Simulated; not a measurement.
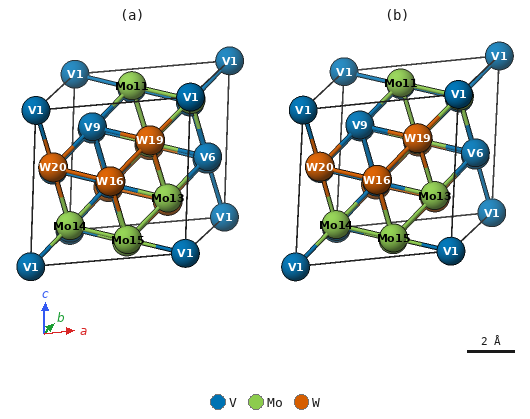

The structure of a crystal of V9Mo6W5 (a generated structure, set up in P1) (coarse preliminary run) before (left) and after (right) a relaxation, at one scale.

Style: ball-and-stick. Shown: the cell of the calculation, reduced to other axes, slightly off an axis. Lengths and directions refer to the drawn axes.

Case: elements placed on the bcc lattice at random, relaxed further on a centred mesh.

Computed with DFT PBE, scalar-relativistic, plane waves, PAW.

The input:
```yaml
crystal:
  lattice:
    - [-4.5960124692, 4.6019854324, -1.6430570118]
    - [-4.6168534926, -1.6596308979, 4.6147868443]
    - [1.6469218108, 4.6067493067, 4.5987096953]
  atoms:
    - { symbol: V, position: [0.997734434, 0.0007402545, 0.0029525765] }
    - { symbol: V, position: [0.6032242808, 0.1009447138, 0.0996703766] }
    - { symbol: V, position: [0.0990436006, 0.5992535359, 0.1021206539] }
    - { symbol: V, position: [0.1958757575, 0.2022290507, 0.2003371471] }
    - { symbol: V, position: [0.8023004198, 0.2999835767, 0.3002217639] }
    - { symbol: V, position: [0.9985682984, 0.5002810386, 0.4959755986] }
    - { symbol: V, position: [0.8996680153, 0.9037585335, 0.3973628253] }
    - { symbol: V, position: [0.6042321622, 0.5981715391, 0.5987055643] }
    - { symbol: V, position: [0.702604423, 0.2010599941, 0.6978768906] }
    - { symbol: Mo, position: [0.401941874, 0.3989391578, 0.3984512046] }
    - { symbol: Mo, position: [0.5051636226, 0.0019793579, 0.4960313693] }
    - { symbol: Mo, position: [0.0940113668, 0.1030212077, 0.5955823314] }
    - { symbol: Mo, position: [0.19809445, 0.7001843371, 0.7000623381] }
    - { symbol: Mo, position: [0.8019177515, 0.8022083913, 0.7983270476] }
    - { symbol: Mo, position: [0.3998407866, 0.9020386424, 0.9008077169] }
    - { symbol: W, position: [0.4997693335, 0.4975021515, 0.0009066979] }
    - { symbol: W, position: [0.7073480953, 0.7014345542, 0.2030498709] }
    - { symbol: W, position: [0.2967154484, 0.8025759953, 0.2995233916] }
    - { symbol: W, position: [0.3002496774, 0.2986952507, 0.8011076387] }
    - { symbol: W, position: [0.8989851634, 0.3971208408, 0.9013210731] }
  symmetry: { detect: false }
basis:
  ecutwfc: 420
kpoints:
  mp_grid: { grid: [3, 3, 3] }
hamiltonian:
  xc: pbe
scf:
  occupations: { method: gaussian, width: 0.1 }
  lower_state_search: "off"
output:
  forces: true
  stress: true
  eigenvalues: true
relax:
  adjacent_minimum: "off"
  f_tol: 0.04
  max_steps: 25
  cell: { stress_tol: 0.3 }
```

Launched with:
```bash
dft run input.yaml --threads 4 --pin off --max-ram 9216MiB --backend cpu --events-out ev --progress --plain --runs-dir out
```

Q: What changed between the two?

A: After 4 accepted moves (5 points after the start) the energy has fallen by 0.156 eV per cell of the calculation. Largest force component: 0.21 eV/Å at the start, 0.0041 eV/Å at the end. The pressure goes from 0.27 to 0.01 GPa. At 1 point the geometry stayed and the basis and grid were re-selected for the new cell (energy shift of 0.3 meV per cell of the calculation at most each time). The largest moves relative to the cell, 0.014 Å, are those of V1, V6 and V9. V6 goes along [−1 −1 3]. Largest moves by element: V 0.014 Å, W 0.012 Å, Mo 0.010 Å. The drawn cell changes at constant volume: a 6.708 → 6.739 Å (+0.5 %), b 6.714 → 6.737 Å (+0.3 %), c 6.735 → 6.754 Å (+0.3 %), α 82.4° → 80.8°, β 82.4° → 80.8°, γ 82.2° → 80.8°. Among the contacts that change: V7–Mo12 2.584 → 2.664 Å, V9–Mo11 2.612 → 2.687 Å, V1–Mo14 2.615 → 2.689 Å, V6–Mo13 2.635 → 2.708 Å. The space group stays P1 (No. 1). The run took 3.3 min on 4 threads of Arm Neoverse V1, on a shared host, peak memory 1.5 GiB.
